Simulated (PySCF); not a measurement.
**CAM-B3LYP/6-31G(d) (spherical functions) run of B2O3 (boron oxide)**

What is the vertical ionisation energy of B2O3 (boron oxide) at CAM-B3LYP/6-31G* (spherical functions)? Input form: a Python script.

The results are computed with PySCF 2.14.0.

**1. The structure to begin with**

B2O3 has 5 atoms, charge 0, and is taken as a singlet. As SMILES, `O=BOB=O`. The shape is that of a GFN2-xTB optimisation.

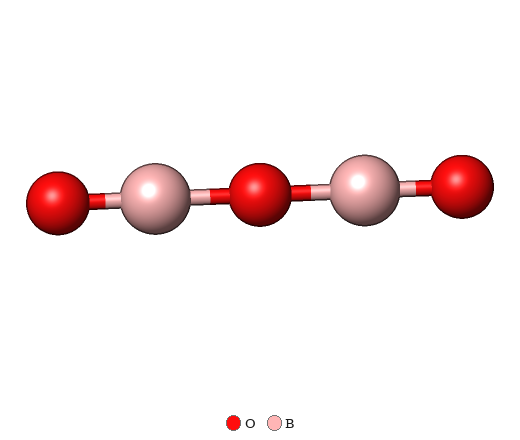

The structure, seen from a chosen angle (oxygen red, boron pink).

**2. A single-point energy at CAM-B3LYP/6-31G(d) (spherical functions)**

input.py reads:

```python
# boron oxide (B2O3)
from pyscf import gto, dft

mol = gto.Mole()
mol.atom = '''
O     -1.798131     0.402965    -4.309993
B     -0.933430     0.213539    -2.233448
O     -0.000189     0.001115     0.000302
B      0.932429    -0.205489     2.234544
O      1.799322    -0.412130     4.308594
'''
mol.spin = 0
mol.max_memory = 1860
mol.verbose = 3
mol.unit = 'bohr'
mol.basis = '6-31g*'
mol.charge = 0
mol.build()

ks = dft.RKS(mol, xc='cam-b3lyp')
ks.conv_tol = 1e-10
ks.grids.level = 5
ks.kernel()
if not ks.converged:
    ks = ks.newton().run(ks.mo_coeff, ks.mo_occ)

e_final = ks.e_tot
print('E(%s) = %.9f' % ('CAM-B3LYP', e_final))
```

Launch:

```bash
$ OMP_NUM_THREADS=1 python input.py
```

The program printed:

```text
converged SCF energy = -275.423111632328
E(CAM-B3LYP) = -275.423111632
```

Run time: 16 s. Hardware: 1 thread of Arm Neoverse V1, shared host; peak memory 0.35 GiB.

**3. The doublet cation**

mol.xyz reads:

```xyz
5

O     -0.951530     0.213240    -2.280750
B     -0.493950     0.113000    -1.181890
O     -0.000100     0.000590     0.000160
B      0.493420    -0.108740     1.182470
O      0.952160    -0.218090     2.280010
```

job.py reads:

```python
from pyscf import gto, dft

molecule = gto.Mole()
molecule.atom = 'mol.xyz'
molecule.verbose = 3
molecule.max_memory = 1860
molecule.basis = '6-31g*'
molecule.spin = 1
molecule.charge = 1
molecule.build()

myscf = dft.UKS(molecule)
myscf.xc = 'cam-b3lyp'
myscf.conv_tol = 1e-10
myscf.grids.level = 5
myscf.kernel()
if not myscf.converged:
    myscf = myscf.newton().run(myscf.mo_coeff, myscf.mo_occ)

etot = myscf.e_tot
print('Final energy', etot)
```

Launch:

```bash
$ OMP_NUM_THREADS=1 python job.py
```

The program printed:

```text
WARN: HOMO -0.488233750777112 >= LUMO -0.488233750777113

converged SCF energy = -274.961813953955  <S^2> = 0.78579624  2S+1 = 2.0354815
Final energy -274.961813953955
```

Wall time 29 s (1 thread of Arm Neoverse V1, shared host); peak memory 0.37 GiB.

**4. What came out**

Level: CAM-B3LYP/6-31G* (spherical functions).

```
                                          quantity          value
                        singlet B2O3: total energy  -275.42311 Eh
                       singlet B2O3: dipole moment         0.03 D
                         singlet B2O3: HOMO energy      -11.21 eV
                         singlet B2O3: LUMO energy        1.35 eV
                       singlet B2O3: HOMO–LUMO gap       12.57 eV
                      doublet cation: total energy  -274.96181 Eh
doublet cation: HOMO energy (highest over α and β)      -17.32 eV
 doublet cation: LUMO energy (lowest over α and β)      -13.89 eV
                              doublet cation: ⟨S²⟩          0.786
vertical ionisation energy (to the doublet cation)      12.553 eV
```

What this shows: The vertical ionisation energy comes to 12.55 eV (289 kcal/mol). The negative HOMO energy of the first species, 11.21 eV, lies 1.34 eV below that difference. Mulliken charges (singlet B2O3) run from -0.30 on O5 to +0.40 on B2.
